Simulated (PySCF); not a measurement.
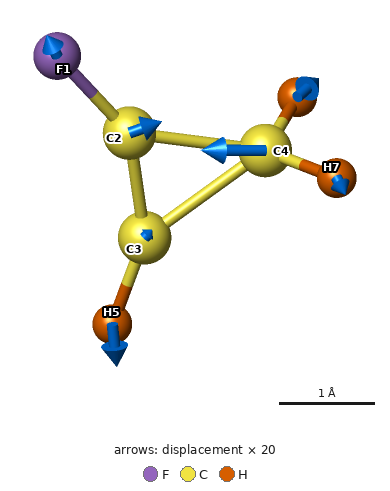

This is a relaxation of C3H3F. The starting structure is drawn; blue arrows show the displacements, 20 times their true length. The two geometries are superimposed by the best rigid fit.

The picture is a ball-and-stick view, seen at a tilt.

The start comes from GFN2-xTB. Its atoms were then displaced at random by about 0.01 Å.

Level of theory: PBE0-D3(BJ)/def2-SVP geometry optimisation, gas phase in PySCF 2.14.0, density-fitted response routines. 

What did the optimiser do to the structure, and how much energy did it gain?

Answer. Over 7 geometry steps the energy falls by 0.111 eV. A C atom moves most after the best rigid fit: 0.036 Å. Largest moves by element: C 0.036 Å, H 0.025 Å, F 0.015 Å. Among the contacts that change: C–C 1.517 → 1.467 Å, C–H 1.061 → 1.103 Å, C–C 1.576 → 1.545 Å, C–H 1.057 → 1.085 Å. Bond angles that change, for instance: H–C–H 116.2° → 113.2°. The run took 8.3 s on 1 thread of Arm Neoverse V2 (shared host).
